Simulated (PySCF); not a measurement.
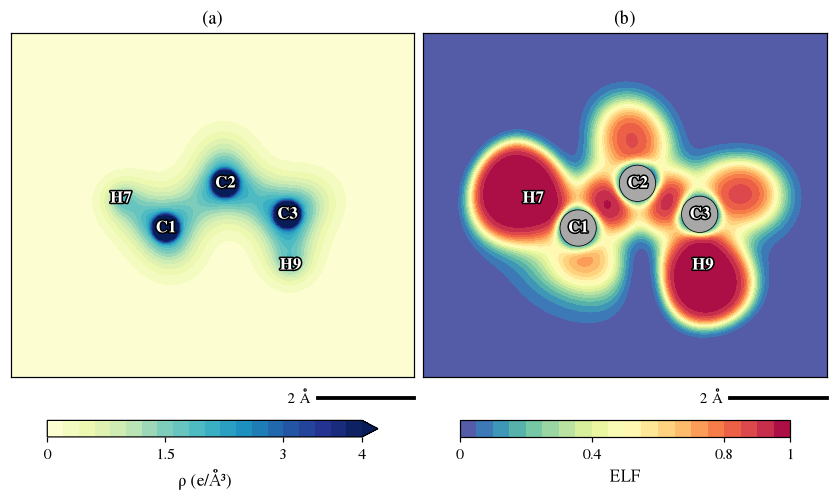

Figure. C3H7P. (a) electron density; (b) electron localisation function on the plane of atoms C1, C2 and C3. Grey discs cover the atomic cores in the ELF map.

Geometry: GFN2-xTB, normal-mode sample at 600 K.

Level of theory: PySCF, PBE0/pcSseg-1, SCF density, gas phase, non-relativistic.

The calculation's input:

```
{"job": {"kind": "nmr", "xc": "PBE0", "basis": "pcSseg-1"}, "charge": 0, "multiplicity": 1}
C      1.405334     0.226018    -0.141403
C     -0.051561     0.258674     0.367592
C     -0.903952    -0.830381    -0.047845
P     -1.285206     0.784995    -0.862259
H      1.886883    -0.707961     0.314886
H      1.225202    -0.010120    -1.252436
H      1.916398     1.205014     0.107951
H     -0.176336     0.575317     1.427253
H     -0.571880    -1.490470    -0.835607
H     -1.577376    -1.286245     0.712985
H     -2.373279     1.138185    -0.151012
```

Run with:

```sh
OMP_NUM_THREADS=1 python probes_run.py task.json out
```

What do the fields say about this system?

Answer. Atoms in the plane: C and H. C–C (1.44 Å): ρ at the midpoint is about 1.9 e/Å³; the ELF peaks at about 0.90 between the atoms, as expected for a covalent bond. C–H (1.08 Å): ρ is about 2 e/Å³ halfway; the ELF climbs to about 1 towards the hydrogen, as it does in any bond to H: a covalent bond by its length. C–C (1.54 Å): ρ is about 1.6 e/Å³ halfway; the ELF peaks at about 0.95 between the atoms, as expected for a shared electron pair.

Time and hardware: the PBE0/pcSseg-1 NMR shielding run behind this (11 atoms in its input) took 9.8 s of wall time on one thread of Arm Neoverse V1, with a peak memory of 0.5 GiB. The host was shared, so the time is rough.
